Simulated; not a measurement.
## Run report: ZrN$_{2}$H$_{5}$ClO, molecular dynamics (part 1 of 4)

System: ZrN$_{2}$H$_{5}$ClO.
Method: RKS B3LYP/def2-SVP.

It belongs to a series of runs on one base structure; here: dynamics from the start. Figures and captions count atoms from 1; the log counts them from 0 in places.

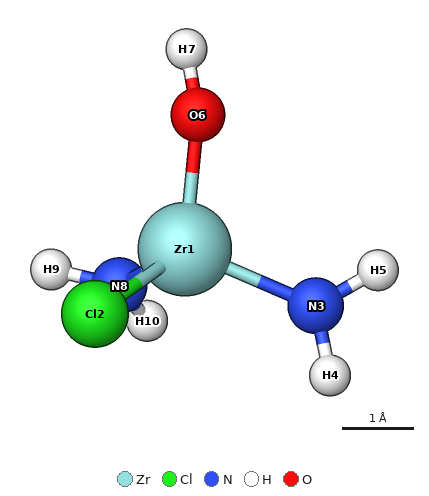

Fig. 1: The structure as given in the input (ball-and-stick view, seen at a tilt; atoms are numbered from 1 in the order of the input). Sticks mark near contacts. Bond lengths as drawn: Cl–Zr 2.41 Å, H–N 1.02 Å, H–O 0.96 Å, N–Zr 2.03 to 2.04 Å and O–Zr 1.93 Å.

**The input**
```yaml
crystal:
  periodic: [false, false, false]
  atoms:
    - { symbol: Zr, position_ang: [-0.029031, -0.08784, 0.021647] }
    - { symbol: Cl, position_ang: [0.052989, -0.258425, 2.42382] }
    - { symbol: "N", position_ang: [1.8297, -0.013228, -0.798295] }
    - { symbol: H, position_ang: [2.61, -0.606248, -0.5102] }
    - { symbol: H, position_ang: [2.185131, 0.683861, -1.452652] }
    - { symbol: O, position_ang: [-0.989719, 1.488412, -0.540427] }
    - { symbol: H, position_ang: [-1.712367, 2.036411, -0.855777] }
    - { symbol: "N", position_ang: [-0.894033, -1.794705, -0.691276] }
    - { symbol: H, position_ang: [-1.822695, -2.128008, -0.427745] }
    - { symbol: H, position_ang: [-0.508475, -2.448429, -1.371794] }
basis:
  gaussian: { orbitals: def2-SVP }
hamiltonian:
  xc: b3lyp
md:
  timestep: 0.5
  n_steps: 300
  ensemble: nvt_langevin
  temperature: 1500.0
  initial_velocities: maxwell_boltzmann
  seed: 32805
  friction: 0.01
```

Hardware: 2 threads of Arm Neoverse V1, 24 GiB of memory available, shared host.

Launch command:
```bash
dft run input.yaml --threads 2 --pin off --max-ram 3072MiB --backend cpu --events-out ev --progress --plain --runs-dir out
```

**The program's output**
```
Engine: dft, aarch64-unknown-linux-gnu
Functional definition: B3LYP
  parameter a0 = 0.2
  parameter ax = 0.72
  parameter ac = 0.81
  exchange = (1 - a0 - ax)*slater_x + ax*b88_x + a0*exact_x
  correlation = (1 - ac)*vwn_rpa_c + ac*lyp_c
1257 factors; integrals over basis functions are off by at most 2.7e-4 eV
mean field evaluation 1: about -18891.6461 eV, gradient 9.9e1 eV
mean field evaluation 2: about -18792.3241 eV, gradient 2.3e2 eV
mean field evaluation 4: about -18910.4823 eV, gradient 1.3e1 eV
mean field evaluation 8: about -18910.9261 eV, gradient 4.5e-1 eV
mean field evaluation 16: about -18910.9266 eV, gradient 1.3e-5 eV
mean field -18910.92660843 eV, -694.9637345734 hartree, gradient 1.3e-5 eV, S^2 0.000000; 0 other end points of the search recorded, 0 dependent functions left out
the calculation of the forces begins
reference -18910.92697175 eV, -694.9637479249 hartree; 28, 28 occupied and 88, 88 virtual orbitals, 1257 factors
md step     0: t =     0.00 fs  T =  1350.0 K  F+E_penalty+E_count = -18910.92660843 eV  E_kin = 1.745010 eV  (29 SCF iters)
these checks for a lower state are left out or cut short: starts, cluster_reference, orbital_swaps, neighbouring_geometries, increment
1257 factors; integrals over basis functions are off by at most 3.0e-4 eV
mean field -18910.87631022 eV, -694.9618861483 hartree, gradient 8.6e-6 eV, S^2 0.000000; 0 other end points of the search recorded, 0 dependent functions left out
the calculation of the forces begins
reference -18910.87667303 eV, -694.9618994813 hartree; 28, 28 occupied and 88, 88 virtual orbitals, 1257 factors
md step     1: t =     0.50 fs  T =  1329.3 K  F+E_penalty+E_count = -18910.87631022 eV  E_kin = 1.718306 eV  (32 SCF iters)
[... from here on the SCF iterations and repeated set-up lines of each step are left out, up to the last step ...]
md step     2: t =     1.00 fs  T =  1201.9 K  F+E_penalty+E_count = -18910.74741669 eV  E_kin = 1.553537 eV  (32 SCF iters)
md step     3: t =     1.50 fs  T =  1163.7 K  F+E_penalty+E_count = -18910.60222902 eV  E_kin = 1.504212 eV  (33 SCF iters)
md step     4: t =     2.00 fs  T =  1075.1 K  F+E_penalty+E_count = -18910.49852215 eV  E_kin = 1.389712 eV  (33 SCF iters)
md step     5: t =     2.50 fs  T =  1112.2 K  F+E_penalty+E_count = -18910.48608075 eV  E_kin = 1.437662 eV  (33 SCF iters)
md step     6: t =     3.00 fs  T =  1172.8 K  F+E_penalty+E_count = -18910.54388995 eV  E_kin = 1.515974 eV  (34 SCF iters)
md step     7: t =     3.50 fs  T =  1206.4 K  F+E_penalty+E_count = -18910.62524152 eV  E_kin = 1.559449 eV  (33 SCF iters)
md step     8: t =     4.00 fs  T =  1251.2 K  F+E_penalty+E_count = -18910.68838593 eV  E_kin = 1.617259 eV  (33 SCF iters)
md step     9: t =     4.50 fs  T =  1276.0 K  F+E_penalty+E_count = -18910.69546896 eV  E_kin = 1.649422 eV  (32 SCF iters)
md step    10: t =     5.00 fs  T =  1132.2 K  F+E_penalty+E_count = -18910.65095044 eV  E_kin = 1.463485 eV  (32 SCF iters)
md step    11: t =     5.50 fs  T =  1035.2 K  F+E_penalty+E_count = -18910.58254625 eV  E_kin = 1.338143 eV  (32 SCF iters)
md step    12: t =     6.00 fs  T =   943.9 K  F+E_penalty+E_count = -18910.51357828 eV  E_kin = 1.220087 eV  (33 SCF iters)
md step    13: t =     6.50 fs  T =   934.2 K  F+E_penalty+E_count = -18910.45990434 eV  E_kin = 1.207538 eV  (33 SCF iters)
md step    14: t =     7.00 fs  T =   880.0 K  F+E_penalty+E_count = -18910.43328050 eV  E_kin = 1.137531 eV  (33 SCF iters)
md step    15: t =     7.50 fs  T =   899.5 K  F+E_penalty+E_count = -18910.44187418 eV  E_kin = 1.162681 eV  (34 SCF iters)
md step    16: t =     8.00 fs  T =   910.2 K  F+E_penalty+E_count = -18910.47216291 eV  E_kin = 1.176570 eV  (34 SCF iters)
md step    17: t =     8.50 fs  T =   972.1 K  F+E_penalty+E_count = -18910.52426965 eV  E_kin = 1.256501 eV  (30 SCF iters)
md step    18: t =     9.00 fs  T =  1066.1 K  F+E_penalty+E_count = -18910.58233337 eV  E_kin = 1.378105 eV  (33 SCF iters)
md step    19: t =     9.50 fs  T =  1044.2 K  F+E_penalty+E_count = -18910.59628160 eV  E_kin = 1.349724 eV  (33 SCF iters)
md step    20: t =    10.00 fs  T =  1056.7 K  F+E_penalty+E_count = -18910.54733958 eV  E_kin = 1.365848 eV  (33 SCF iters)
md step    21: t =    10.50 fs  T =   999.6 K  F+E_penalty+E_count = -18910.44499458 eV  E_kin = 1.292062 eV  (33 SCF iters)
md step    22: t =    11.00 fs  T =   874.1 K  F+E_penalty+E_count = -18910.33459424 eV  E_kin = 1.129867 eV  (33 SCF iters)
md step    23: t =    11.50 fs  T =   722.1 K  F+E_penalty+E_count = -18910.25961342 eV  E_kin = 0.933436 eV  (34 SCF iters)
md step    24: t =    12.00 fs  T =   670.2 K  F+E_penalty+E_count = -18910.26037034 eV  E_kin = 0.866238 eV  (34 SCF iters)
md step    25: t =    12.50 fs  T =   732.3 K  F+E_penalty+E_count = -18910.33202704 eV  E_kin = 0.946511 eV  (34 SCF iters)
md step    26: t =    13.00 fs  T =   742.3 K  F+E_penalty+E_count = -18910.41380439 eV  E_kin = 0.959436 eV  (34 SCF iters)
md step    27: t =    13.50 fs  T =   852.2 K  F+E_penalty+E_count = -18910.46527047 eV  E_kin = 1.101507 eV  (34 SCF iters)
md step    28: t =    14.00 fs  T =   925.2 K  F+E_penalty+E_count = -18910.45848936 eV  E_kin = 1.195970 eV  (34 SCF iters)
md step    29: t =    14.50 fs  T =   906.3 K  F+E_penalty+E_count = -18910.40079074 eV  E_kin = 1.171472 eV  (34 SCF iters)
md step    30: t =    15.00 fs  T =   837.2 K  F+E_penalty+E_count = -18910.31870463 eV  E_kin = 1.082136 eV  (34 SCF iters)
md step    31: t =    15.50 fs  T =   781.6 K  F+E_penalty+E_count = -18910.22872209 eV  E_kin = 1.010255 eV  (34 SCF iters)
md step    32: t =    16.00 fs  T =   701.0 K  F+E_penalty+E_count = -18910.15520000 eV  E_kin = 0.906165 eV  (34 SCF iters)
md step    33: t =    16.50 fs  T =   623.9 K  F+E_penalty+E_count = -18910.12582723 eV  E_kin = 0.806403 eV  (34 SCF iters)
md step    34: t =    17.00 fs  T =   620.2 K  F+E_penalty+E_count = -18910.16253910 eV  E_kin = 0.801612 eV  (34 SCF iters)
md step    35: t =    17.50 fs  T =   718.3 K  F+E_penalty+E_count = -18910.25670625 eV  E_kin = 0.928434 eV  (31 SCF iters)
md step    36: t =    18.00 fs  T =   815.1 K  F+E_penalty+E_count = -18910.36619534 eV  E_kin = 1.053638 eV  (34 SCF iters)
md step    37: t =    18.50 fs  T =   839.7 K  F+E_penalty+E_count = -18910.44755545 eV  E_kin = 1.085449 eV  (33 SCF iters)
md step    38: t =    19.00 fs  T =   871.9 K  F+E_penalty+E_count = -18910.47024752 eV  E_kin = 1.127043 eV  (33 SCF iters)
md step    39: t =    19.50 fs  T =   860.8 K  F+E_penalty+E_count = -18910.41654437 eV  E_kin = 1.112659 eV  (33 SCF iters)
md step    40: t =    20.00 fs  T =   804.2 K  F+E_penalty+E_count = -18910.30626524 eV  E_kin = 1.039524 eV  (33 SCF iters)
md step    41: t =    20.50 fs  T =   740.4 K  F+E_penalty+E_count = -18910.19873741 eV  E_kin = 0.957098 eV  (34 SCF iters)
md step    42: t =    21.00 fs  T =   688.5 K  F+E_penalty+E_count = -18910.14908722 eV  E_kin = 0.889992 eV  (34 SCF iters)
md step    43: t =    21.50 fs  T =   728.5 K  F+E_penalty+E_count = -18910.17501641 eV  E_kin = 0.941648 eV  (33 SCF iters)
md step    44: t =    22.00 fs  T =   817.2 K  F+E_penalty+E_count = -18910.25663421 eV  E_kin = 1.056322 eV  (34 SCF iters)
md step    45: t =    22.50 fs  T =   923.3 K  F+E_penalty+E_count = -18910.33183019 eV  E_kin = 1.193437 eV  (34 SCF iters)
md step    46: t =    23.00 fs  T =   886.8 K  F+E_penalty+E_count = -18910.35304142 eV  E_kin = 1.146213 eV  (33 SCF iters)
md step    47: t =    23.50 fs  T =   828.6 K  F+E_penalty+E_count = -18910.32151120 eV  E_kin = 1.071033 eV  (33 SCF iters)
md step    48: t =    24.00 fs  T =   854.3 K  F+E_penalty+E_count = -18910.24901784 eV  E_kin = 1.104217 eV  (34 SCF iters)
md step    49: t =    24.50 fs  T =   698.5 K  F+E_penalty+E_count = -18910.15729917 eV  E_kin = 0.902868 eV  (34 SCF iters)
md step    50: t =    25.00 fs  T =   668.5 K  F+E_penalty+E_count = -18910.08336650 eV  E_kin = 0.864051 eV  (33 SCF iters)
md step    51: t =    25.50 fs  T =   653.2 K  F+E_penalty+E_count = -18910.04525421 eV  E_kin = 0.844335 eV  (34 SCF iters)
md step    52: t =    26.00 fs  T =   684.8 K  F+E_penalty+E_count = -18910.03891400 eV  E_kin = 0.885196 eV  (34 SCF iters)
md step    53: t =    26.50 fs  T =   701.1 K  F+E_penalty+E_count = -18910.06536962 eV  E_kin = 0.906245 eV  (34 SCF iters)
md step    54: t =    27.00 fs  T =   726.3 K  F+E_penalty+E_count = -18910.12478099 eV  E_kin = 0.938759 eV  (31 SCF iters)
md step    55: t =    27.50 fs  T =   744.7 K  F+E_penalty+E_count = -18910.20214006 eV  E_kin = 0.962655 eV  (34 SCF iters)
md step    56: t =    28.00 fs  T =   832.9 K  F+E_penalty+E_count = -18910.27949168 eV  E_kin = 1.076638 eV  (34 SCF iters)
md step    57: t =    28.50 fs  T =   920.2 K  F+E_penalty+E_count = -18910.32878638 eV  E_kin = 1.189412 eV  (34 SCF iters)
md step    58: t =    29.00 fs  T =   900.3 K  F+E_penalty+E_count = -18910.32785965 eV  E_kin = 1.163706 eV  (34 SCF iters)
md step    59: t =    29.50 fs  T =   902.2 K  F+E_penalty+E_count = -18910.27212806 eV  E_kin = 1.166171 eV  (34 SCF iters)
md step    60: t =    30.00 fs  T =   825.6 K  F+E_penalty+E_count = -18910.18577367 eV  E_kin = 1.067106 eV  (34 SCF iters)
md step    61: t =    30.50 fs  T =   810.3 K  F+E_penalty+E_count = -18910.11049932 eV  E_kin = 1.047411 eV  (34 SCF iters)
md step    62: t =    31.00 fs  T =   783.6 K  F+E_penalty+E_count = -18910.08717752 eV  E_kin = 1.012824 eV  (34 SCF iters)
md step    63: t =    31.50 fs  T =   813.6 K  F+E_penalty+E_count = -18910.12665817 eV  E_kin = 1.051620 eV  (34 SCF iters)
md step    64: t =    32.00 fs  T =   865.3 K  F+E_penalty+E_count = -18910.18607577 eV  E_kin = 1.118497 eV  (33 SCF iters)
md step    65: t =    32.50 fs  T =   918.6 K  F+E_penalty+E_count = -18910.23208524 eV  E_kin = 1.187371 eV  (34 SCF iters)
md step    66: t =    33.00 fs  T =   928.1 K  F+E_penalty+E_count = -18910.24064479 eV  E_kin = 1.199691 eV  (34 SCF iters)
md step    67: t =    33.50 fs  T =   876.1 K  F+E_penalty+E_count = -18910.19147571 eV  E_kin = 1.132390 eV  (34 SCF iters)
md step    68: t =    34.00 fs  T =   781.8 K  F+E_penalty+E_count = -18910.10023368 eV  E_kin = 1.010563 eV  (34 SCF iters)
md step    69: t =    34.50 fs  T =   742.3 K  F+E_penalty+E_count = -18909.99038356 eV  E_kin = 0.959538 eV  (34 SCF iters)
md step    70: t =    35.00 fs  T =   702.7 K  F+E_penalty+E_count = -18909.88555845 eV  E_kin = 0.908286 eV  (34 SCF iters)
md step    71: t =    35.50 fs  T =   642.9 K  F+E_penalty+E_count = -18909.81296238 eV  E_kin = 0.830952 eV  (34 SCF iters)
md step    72: t =    36.00 fs  T =   692.7 K  F+E_penalty+E_count = -18909.79447480 eV  E_kin = 0.895420 eV  (34 SCF iters)
md step    73: t =    36.50 fs  T =   725.9 K  F+E_penalty+E_count = -18909.84183798 eV  E_kin = 0.938331 eV  (31 SCF iters)
md step    74: t =    37.00 fs  T =   761.9 K  F+E_penalty+E_count = -18909.92989499 eV  E_kin = 0.984827 eV  (33 SCF iters)
md step    75: t =    37.50 fs  T =   774.7 K  F+E_penalty+E_count = -18910.02560048 eV  E_kin = 1.001370 eV  (34 SCF iters)
md step    76: t =    38.00 fs  T =   801.2 K  F+E_penalty+E_count = -18910.10605036 eV  E_kin = 1.035594 eV  (35 SCF iters)
md step    77: t =    38.50 fs  T =   836.0 K  F+E_penalty+E_count = -18910.13893807 eV  E_kin = 1.080592 eV  (34 SCF iters)
md step    78: t =    39.00 fs  T =   796.6 K  F+E_penalty+E_count = -18910.11127061 eV  E_kin = 1.029621 eV  (34 SCF iters)
md step    79: t =    39.50 fs  T =   735.3 K  F+E_penalty+E_count = -18910.05018853 eV  E_kin = 0.950421 eV  (34 SCF iters)
md step    80: t =    40.00 fs  T =   697.7 K  F+E_penalty+E_count = -18910.01029117 eV  E_kin = 0.901822 eV  (34 SCF iters)
md step    81: t =    40.50 fs  T =   731.6 K  F+E_penalty+E_count = -18910.01303179 eV  E_kin = 0.945730 eV  (34 SCF iters)
md step    82: t =    41.00 fs  T =   804.8 K  F+E_penalty+E_count = -18910.04921968 eV  E_kin = 1.040266 eV  (33 SCF iters)
md step    83: t =    41.50 fs  T =   900.0 K  F+E_penalty+E_count = -18910.07402440 eV  E_kin = 1.163381 eV  (33 SCF iters)
md step    84: t =    42.00 fs  T =   913.4 K  F+E_penalty+E_count = -18910.06166935 eV  E_kin = 1.180716 eV  (34 SCF iters)
md step    85: t =    42.50 fs  T =   838.9 K  F+E_penalty+E_count = -18910.02787571 eV  E_kin = 1.084354 eV  (34 SCF iters)
md step    86: t =    43.00 fs  T =   820.8 K  F+E_penalty+E_count = -18909.99606730 eV  E_kin = 1.060975 eV  (34 SCF iters)
md step    87: t =    43.50 fs  T =   778.4 K  F+E_penalty+E_count = -18909.95435730 eV  E_kin = 1.006143 eV  (34 SCF iters)
md step    88: t =    44.00 fs  T =   740.7 K  F+E_penalty+E_count = -18909.89200257 eV  E_kin = 0.957485 eV  (34 SCF iters)
md step    89: t =    44.50 fs  T =   683.5 K  F+E_penalty+E_count = -18909.81086541 eV  E_kin = 0.883491 eV  (34 SCF iters)
md step    90: t =    45.00 fs  T =   619.8 K  F+E_penalty+E_count = -18909.73624670 eV  E_kin = 0.801132 eV  (34 SCF iters)
md step    91: t =    45.50 fs  T =   537.9 K  F+E_penalty+E_count = -18909.71190733 eV  E_kin = 0.695304 eV  (33 SCF iters)
md step    92: t =    46.00 fs  T =   529.5 K  F+E_penalty+E_count = -18909.75045661 eV  E_kin = 0.684391 eV  (31 SCF iters)
md step    93: t =    46.50 fs  T =   622.7 K  F+E_penalty+E_count = -18909.84446141 eV  E_kin = 0.804891 eV  (34 SCF iters)
md step    94: t =    47.00 fs  T =   811.3 K  F+E_penalty+E_count = -18909.96839959 eV  E_kin = 1.048644 eV  (34 SCF iters)
md step    95: t =    47.50 fs  T =   991.5 K  F+E_penalty+E_count = -18910.07472021 eV  E_kin = 1.281651 eV  (34 SCF iters)
md step    96: t =    48.00 fs  T =  1062.5 K  F+E_penalty+E_count = -18910.11601063 eV  E_kin = 1.373332 eV  (33 SCF iters)
md step    97: t =    48.50 fs  T =   983.3 K  F+E_penalty+E_count = -18910.08237439 eV  E_kin = 1.271058 eV  (33 SCF iters)
md step    98: t =    49.00 fs  T =   898.7 K  F+E_penalty+E_count = -18910.01199461 eV  E_kin = 1.161704 eV  (34 SCF iters)
md step    99: t =    49.50 fs  T =   897.1 K  F+E_penalty+E_count = -18909.96205093 eV  E_kin = 1.159640 eV  (34 SCF iters)
md step   100: t =    50.00 fs  T =  1004.3 K  F+E_penalty+E_count = -18909.96490242 eV  E_kin = 1.298119 eV  (33 SCF iters)
md step   101: t =    50.50 fs  T =  1027.7 K  F+E_penalty+E_count = -18910.00462108 eV  E_kin = 1.328437 eV  (33 SCF iters)
md step   102: t =    51.00 fs  T =  1108.4 K  F+E_penalty+E_count = -18910.05853753 eV  E_kin = 1.432743 eV  (33 SCF iters)
md step   103: t =    51.50 fs  T =  1217.2 K  F+E_penalty+E_count = -18910.11571601 eV  E_kin = 1.573324 eV  (33 SCF iters)
md step   104: t =    52.00 fs  T =  1233.2 K  F+E_penalty+E_count = -18910.14753453 eV  E_kin = 1.594050 eV  (33 SCF iters)
md step   105: t =    52.50 fs  T =  1102.5 K  F+E_penalty+E_count = -18910.12613822 eV  E_kin = 1.425043 eV  (33 SCF iters)
md step   106: t =    53.00 fs  T =   981.7 K  F+E_penalty+E_count = -18910.05203444 eV  E_kin = 1.268932 eV  (33 SCF iters)
md step   107: t =    53.50 fs  T =   898.8 K  F+E_penalty+E_count = -18909.92907200 eV  E_kin = 1.161769 eV  (33 SCF iters)
md step   108: t =    54.00 fs  T =   783.0 K  F+E_penalty+E_count = -18909.79685721 eV  E_kin = 1.012149 eV  (33 SCF iters)
md step   109: t =    54.50 fs  T =   732.7 K  F+E_penalty+E_count = -18909.69794980 eV  E_kin = 0.947063 eV  (33 SCF iters)
md step   110: t =    55.00 fs  T =   712.7 K  F+E_penalty+E_count = -18909.65592378 eV  E_kin = 0.921173 eV  (33 SCF iters)
md step   111: t =    55.50 fs  T =   735.8 K  F+E_penalty+E_count = -18909.67407080 eV  E_kin = 0.951110 eV  (31 SCF iters)
md step   112: t =    56.00 fs  T =   754.3 K  F+E_penalty+E_count = -18909.73522679 eV  E_kin = 0.974991 eV  (34 SCF iters)
md step   113: t =    56.50 fs  T =   855.0 K  F+E_penalty+E_count = -18909.81515315 eV  E_kin = 1.105188 eV  (34 SCF iters)
md step   114: t =    57.00 fs  T =   961.9 K  F+E_penalty+E_count = -18909.86852642 eV  E_kin = 1.243376 eV  (34 SCF iters)
md step   115: t =    57.50 fs  T =   943.7 K  F+E_penalty+E_count = -18909.86190876 eV  E_kin = 1.219786 eV  (33 SCF iters)
md step   116: t =    58.00 fs  T =   880.1 K  F+E_penalty+E_count = -18909.81282564 eV  E_kin = 1.137658 eV  (33 SCF iters)
md step   117: t =    58.50 fs  T =   906.3 K  F+E_penalty+E_count = -18909.77925626 eV  E_kin = 1.171513 eV  (33 SCF iters)
md step   118: t =    59.00 fs  T =   874.3 K  F+E_penalty+E_count = -18909.81169415 eV  E_kin = 1.130135 eV  (33 SCF iters)
md step   119: t =    59.50 fs  T =   957.9 K  F+E_penalty+E_count = -18909.89347537 eV  E_kin = 1.238155 eV  (33 SCF iters)
md step   120: t =    60.00 fs  T =  1016.9 K  F+E_penalty+E_count = -18909.95301892 eV  E_kin = 1.314501 eV  (33 SCF iters)
md step   121: t =    60.50 fs  T =   961.7 K  F+E_penalty+E_count = -18909.94501758 eV  E_kin = 1.243087 eV  (33 SCF iters)
md step   122: t =    61.00 fs  T =  1025.1 K  F+E_penalty+E_count = -18909.89047914 eV  E_kin = 1.325067 eV  (33 SCF iters)
md step   123: t =    61.50 fs  T =   957.5 K  F+E_penalty+E_count = -18909.83330039 eV  E_kin = 1.237681 eV  (33 SCF iters)
md step   124: t =    62.00 fs  T =   913.4 K  F+E_penalty+E_count = -18909.80395445 eV  E_kin = 1.180700 eV  (33 SCF iters)
md step   125: t =    62.50 fs  T =   861.5 K  F+E_penalty+E_count = -18909.77924488 eV  E_kin = 1.113613 eV  (33 SCF iters)
md step   126: t =    63.00 fs  T =   758.7 K  F+E_penalty+E_count = -18909.73921754 eV  E_kin = 0.980650 eV  (34 SCF iters)
md step   127: t =    63.50 fs  T =   786.9 K  F+E_penalty+E_count = -18909.69883383 eV  E_kin = 1.017199 eV  (35 SCF iters)
md step   128: t =    64.00 fs  T =   774.8 K  F+E_penalty+E_count = -18909.67338054 eV  E_kin = 1.001496 eV  (35 SCF iters)
md step   129: t =    64.50 fs  T =   861.9 K  F+E_penalty+E_count = -18909.66706915 eV  E_kin = 1.114153 eV  (34 SCF iters)
md step   130: t =    65.00 fs  T =   877.6 K  F+E_penalty+E_count = -18909.67907897 eV  E_kin = 1.134412 eV  (31 SCF iters)
md step   131: t =    65.50 fs  T =  1005.1 K  F+E_penalty+E_count = -18909.70863494 eV  E_kin = 1.299191 eV  (34 SCF iters)
md step   132: t =    66.00 fs  T =  1097.9 K  F+E_penalty+E_count = -18909.74233920 eV  E_kin = 1.419207 eV  (33 SCF iters)
md step   133: t =    66.50 fs  T =  1093.0 K  F+E_penalty+E_count = -18909.74262950 eV  E_kin = 1.412750 eV  (33 SCF iters)
md step   134: t =    67.00 fs  T =  1071.8 K  F+E_penalty+E_count = -18909.69187484 eV  E_kin = 1.385399 eV  (34 SCF iters)
md step   135: t =    67.50 fs  T =   935.0 K  F+E_penalty+E_count = -18909.61853120 eV  E_kin = 1.208591 eV  (34 SCF iters)
md step   136: t =    68.00 fs  T =   986.2 K  F+E_penalty+E_count = -18909.60930891 eV  E_kin = 1.274825 eV  (34 SCF iters)
md step   137: t =    68.50 fs  T =  1035.6 K  F+E_penalty+E_count = -18909.70488679 eV  E_kin = 1.338643 eV  (33 SCF iters)
md step   138: t =    69.00 fs  T =  1111.8 K  F+E_penalty+E_count = -18909.84062931 eV  E_kin = 1.437084 eV  (33 SCF iters)
md step   139: t =    69.50 fs  T =  1118.6 K  F+E_penalty+E_count = -18909.91102307 eV  E_kin = 1.445944 eV  (33 SCF iters)
md step   140: t =    70.00 fs  T =  1128.9 K  F+E_penalty+E_count = -18909.86120491 eV  E_kin = 1.459239 eV  (33 SCF iters)
md step   141: t =    70.50 fs  T =  1011.2 K  F+E_penalty+E_count = -18909.75182683 eV  E_kin = 1.307041 eV  (33 SCF iters)
md step   142: t =    71.00 fs  T =   910.7 K  F+E_penalty+E_count = -18909.70643616 eV  E_kin = 1.177114 eV  (35 SCF iters)
```

Run time: the B3LYP/def2-SVP dynamics run behind this (10 atoms in its input) needed 23 min (wall time) on 2 threads of Arm Neoverse V1. The machine was shared, and the program was a development build.
